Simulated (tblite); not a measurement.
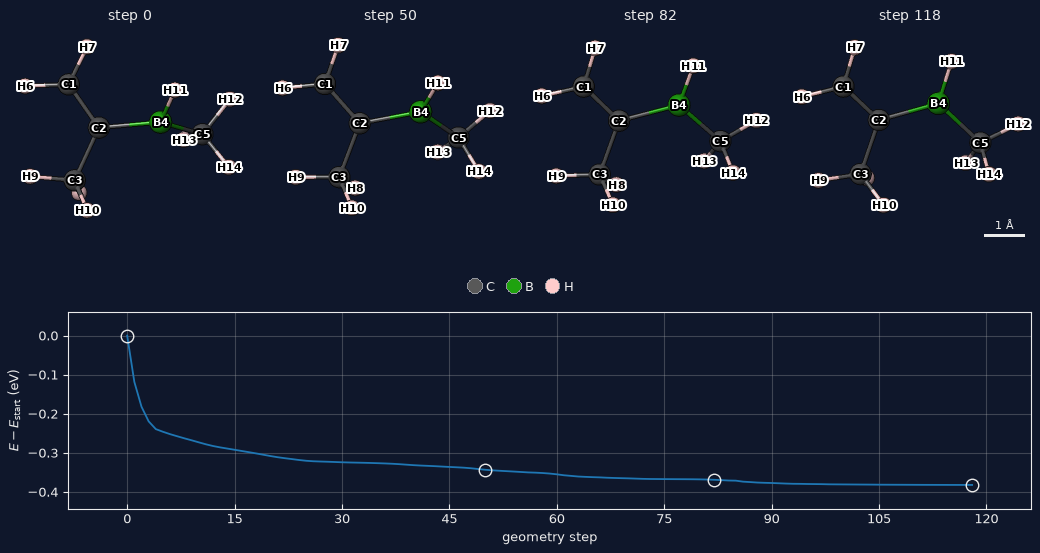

Frames of a relaxation of C4H9B, marked on the history of the run. A ball-and-stick model, seen at a tilt.

Computed with GFN2-xTB geometry optimisation, gas phase (tblite 0.8.0). 

Q: Describe the path.

A: Over 118 geometry steps the energy falls by 0.382 eV. H11 moves most after the best rigid fit: 1.08 Å. Largest moves by element: H 1.08 Å, B 0.61 Å, C 0.39 Å. Some distances before and after: C3–H9 1.127 → 1.088 Å, B4–H11 1.194 → 1.173 Å, C2–C3 1.485 → 1.505 Å, C3–H8 1.107 → 1.089 Å. Bond angles that change, for instance: H13–C5–H14 113.9° → 105.7°, H8–C3–H10 114.4° → 107.6°, C5–B4–H11 114.7° → 120.5°. From step 0 to 50: H8 moves most (0.42 Å), energy −0.343 eV. From step 50 to 82: H11 moves most (0.67 Å), energy −0.026 eV. From step 82 to 118: H10 moves most (0.36 Å), energy −0.013 eV.

The GFN2-xTB geometry optimisation behind this (14 atoms in its input) took 0.37 s (wall time) on one thread of Arm Neoverse V2, with a peak memory of 0.18 GiB. The host was shared with other jobs, which can slow a run.
